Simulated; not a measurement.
# WSi2N4/WSi2N4 (MoSi2N4 type bilayer): the gap up the ladder of methods, part 2 of 2

Which level of theory is worth its cost for the gap of WSi2N4/WSi2N4 (MoSi2N4 type bilayer)?

Density functionals, hybrids and G0W0, plane waves, PAW. Known limits of the many-body steps: not at the basis limit; coarse mesh for a sheet; no spin-orbit coupling.

So far. Step 2 (PBEsol on the 9×9×1 mesh): The gap is indirect, with the least direct gap 0.37 eV higher. Step 3 (PBEsol+SOC on the 9×9×1 mesh): The gap stands −0.01 eV against PBEsol.

## Step 4: HSE06 on the 9×9×1 mesh

HSE06 mixes in a quarter of exact exchange at short range. Exchange couples all pairs of k points, which makes a full band path dear, so levels are read on the mesh and at chosen points.

This step: DFT, HSE06, plane waves, PAW; PAW set soft_1.

Contents of input.yaml:

```yaml
crystal:
  lattice:
    - [2.8823017228, 0.0, 0.0]
    - [-1.4411508614, 2.4961465133, 0.0]
    - [0.0, 0.0, 57.6]
  atoms:
    - { symbol: W, position: [0.0, 0.0, 0.4113375034] }
    - { symbol: "N", position: [0.3333333333, 0.6666666667, 0.4328991526] }
    - { symbol: "N", position: [0.3333333333, 0.6666666667, 0.3897601813] }
    - { symbol: Si, position: [0.3333333333, 0.6666666667, 0.4630005138] }
    - { symbol: Si, position: [0.3333333333, 0.6666666667, 0.3596381681] }
    - { symbol: "N", position: [0.6666666667, 0.3333333333, 0.4717574588] }
    - { symbol: "N", position: [0.6666666667, 0.3333333333, 0.3508165489] }
    - { symbol: W, position: [0.3333333333, 0.6666666667, 0.5886624966] }
    - { symbol: "N", position: [0.0, 0.0, 0.6102398187] }
    - { symbol: "N", position: [0.0, 0.0, 0.5671008474] }
    - { symbol: Si, position: [0.0, 0.0, 0.6403618319] }
    - { symbol: Si, position: [0.0, 0.0, 0.5369994862] }
    - { symbol: "N", position: [0.6666666667, 0.3333333333, 0.6491834511] }
    - { symbol: "N", position: [0.6666666667, 0.3333333333, 0.5282425412] }
  periodic: [true, true, false]
kpoints:
  mp_grid: { grid: [9, 9, 1] }
  band_path:
    path: [[0.0, 0.0, 0.0], [0.5, 0.0, 0.0], [0.3333333333, 0.3333333333, 0.0]]
    npoints: 1
hamiltonian:
  xc: hse06
  pseudopotentials: { kind: paw, paw: { folder: soft_1 } }
scf:
  occupations: { method: fixed }
  n_extra_bands: 8
output:
  eigenvalues: true
```

The run is started by

```sh
> dft run input.yaml --threads 3 --pin off --max-ram 92160MiB --backend cuda --events-out ev --progress --plain --runs-dir out --devices 1 --max-vram 13GiB
```

Numbers of over 12 decimals in the logs are rounded to 6 here.

Output:

```text
[...]
GPUs: using 1 of 1 available (devices: 1).
[...]
davidson cushion auto → on  (no smearing: the cushion is to keep the highest requested band from converging to the state above it; pin scf.eigensolver.cushion to override)
[...]
GPU FFT provider: cuFFT
GPU libraries: cuBLAS 13.8.2, cuFFT 12.4.0, cuSOLVER 12.3.4
Crystal: 14 atoms, lattice volume = 414.412 Å³
Basis set: ecut = 420 eV, 8101 PW (Γ)
[...]
k-point 0: bands = [... 38 lower, -8.8517, -8.5693, -5.6259, -5.5614, -1.8017, -1.8017, -1.8017, -1.8017, ... 4 higher]
  k-point 1: bands = [... 38 lower, -8.6457, -8.4549, -5.9564, -5.9280, -2.0255, -1.9504, -1.8019, -1.8015, ... 4 higher]
  k-point 2: bands = [... 38 lower, -8.7998, -8.5507, -6.8377, -6.8293, -1.8594, -1.7850, -1.6958, -1.6950, ... 4 higher]
  k-point 11: bands = [... 38 lower, -8.7692, -8.5297, -5.9542, -5.9309, -2.9104, -2.9104, 0.2233, 0.2233, ... 4 higher]
  the weakly bound empty levels are not read free of the cell's end (exact_exchange)
[key lines of the parts left out:]
Free energy (F): -26403.596883 eV
Fermi energy:    -5.561365 eV
```

It took 66 s on 1 × NVIDIA H100 80GB HBM3 (shared by 6 runs) with 3 threads of AMD EPYC 7R13 (Zen 3), shared host; peak memory 2.6 GiB; 2.1 min of CPU time.

Numbers from this step:

- gap: 2.651 eV
- valence top at: Γ
- conduction bottom at: K
- least direct gap: 3.021 eV
- ionisation potential (top face): 5.561 eV
- electron affinity (top face): 2.910 eV

The gap stands +0.60 eV against PBEsol.

## Step 5: G0W0@PBEsol, 9×9×1 mesh, 611 empty bands, screening to 75 eV, PAW set soft_1 files

G0W0 replaces the xc potential by the self-energy, built once from these orbitals. Only a window of levels is corrected, while the sums run over the empty bands that the input names. This step takes PAW set soft_1 files.

This step: G0W0 on PBEsol, plane waves, PAW; PAW set soft_1.

input.yaml, as its differences from that of step 4:

```diff
@@ -23,12 +23,13 @@
   mp_grid: { grid: [9, 9, 1] }
-  band_path:
-    path: [[0.0, 0.0, 0.0], [0.5, 0.0, 0.0], [0.3333333333, 0.3333333333, 0.0]]
-    npoints: 1
 hamiltonian:
-  xc: hse06
-  pseudopotentials: { kind: paw, paw: { folder: soft_1 } }
+  xc: pbesol
+  pseudopotentials: { kind: paw, paw: { folder: soft_1 }, xc_functional: pbe }
 scf:
   occupations: { method: fixed }
-  n_extra_bands: 8
-output:
-  eigenvalues: true
+  convergence: { dr2_threshold: 1.0e-10 }
+gw:
+  n_empty_bands: 611
+  ecut_chi: 75.0
+  qp_bands: [v4, c4]
+  qp_kpoints: band_edges
+  screening: { model: contour_deformation }
```

Output:

```text
GPUs: using 1 of 1 available (devices: 1).
[...]
GPU FFT provider: cuFFT
GPU libraries: cuBLAS 13.8.2, cuFFT 12.4.0, cuSOLVER 12.3.4
Crystal: 14 atoms, lattice volume = 414.412 Å³
Basis set: ecut = 420 eV, 8101 PW (Γ)
Bands: 56, of which v1, the nominal top of the filled ones, is band 42 counted from 1 (41 counted from 0)
Symmetry: 12 space group operations
[...]
k-points: 12 of 81
[...]
0    46     -2.2192   -15.1966    -3.7943   -19.9934  0.7748    -1.2005    -1.2167  root
[...]
11    43     -3.0862   -16.7192    -3.3206   -20.9084  0.7832    -2.2083    -2.2176  root
    11    44     -3.0862   -16.7192    -3.3206   -20.9084  0.7832    -2.2083    -2.2176  root
    11    45     -0.4146   -14.0496    -4.9320   -19.9505  0.7656     0.5789     0.5543  root
    11    46     -0.4146   -14.0496    -4.9320   -19.9505  0.7656     0.5789     0.5543  root
[key lines of the parts left out:]
SCF converged after 14 iterations
Free energy (F): -26044.106886 eV
Fermi energy:    -5.140444 eV
```

The job ended after 3.6 min (1 × NVIDIA H100 80GB HBM3 (shared by 6 runs) with 3 threads; peak memory 3.2 GiB; 6.6 min of CPU time).

Numbers from this step:

| Quantity | Value |
| --- | --- |
| bands summed | 653 |
| plane waves in the screening matrix | 573 |
| G0W0 gap on the mesh | 2.886 eV |
| k of the valence top | 0, 0, 0 |
| k of the conduction bottom | 0.3333, 0.3333, 0 |
| starting gap on the mesh | 2.054 eV |
| least direct G0W0 gap on the computed points | 3.239 eV |

The gap on the mesh goes from 2.05 eV to 2.89 eV, a correction of +0.83 eV. Between the two edge states, bare exchange in place of the xc potential would open the gap by 5.25 eV, and correlation takes back 4.41 eV.

## Step 6: Gap and cost by level

Times are wall times on 1 × NVIDIA H100 80GB HBM3 (shared by 6 runs) with 3 threads of AMD EPYC 7R13 (Zen 3), shared host, good to a factor of about two. G0W0 rows are gaps on the mesh, lowered by the amount that the mesh misses the start's edges, a rough step that assumes the same correction there, and left as they are where G0W0 moved an edge. Each GW time includes its own self-consistent start, and the row with a band path holds that path's cost.

```
      level   mesh  empty bands, cutoff  gap (eV)  least direct gap (eV)     time
     PBEsol  9×9×1                    -      2.05                   2.43     13 s
 PBEsol+SOC  9×9×1                    -      2.04                   2.22     13 s
      HSE06  9×9×1                    -      2.65                   3.02     66 s
G0W0@PBEsol  9×9×1           611, 75 eV      2.89                      -  3.6 min
```

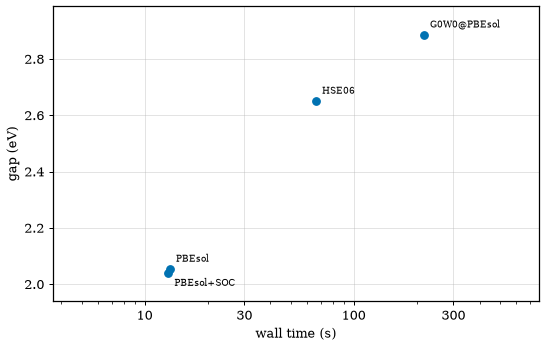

Gap against wall time for each level.

## Step 7: Summary of results

```yaml
pbesol: 2.05 eV
pbesol_soc: 2.04 eV
hse06: 2.65 eV
g0w0_pbesol: 2.89 eV (653 bands)
how_g0w0_is_read: gap on the mesh, lowered by the amount that the mesh misses the start's edges, a rough step that assumes the same correction there
known_limits: not at the basis limit; coarse mesh for a sheet; no spin-orbit coupling
```

What this shows: The lowest rung within 0.25 eV of G0W0@PBEsol is HSE06 (2.65 eV). Of the functionals, HSE06 lies nearest G0W0@PBEsol (−0.24 eV), at 0.30 times its time. Spin-orbit coupling changes the PBEsol gap by −0.01 eV; only rows marked SOC hold it. Bands and cutoff are finite, so the gap is not at the basis limit. The miss can reach some tenths of an eV and take either sign; the mesh is an error of its own. The mesh in the plane is coarse for a sheet; gap and any exciton binding can still move on denser ones.

[Paths, hosts, dates, memory and timing lines, banners, echoed tables and standing remarks are left out of the program output.]

[Logs are printed without paths, hosts, clocks, repeated set-up lines and the standing remarks that a program may print on its own settings, such as how far it seeks lower states.]

[Runs of the session that timed out or met a known fault of the program may be left out.]

[Cells called generated may have been cut or substituted from an entry of the Crystallography Open Database or the Materials Project.]

[Hosts, paths, dates, database ids (printed as entryN), source tags and the programs' standing remarks are cut or masked in the printed files.]
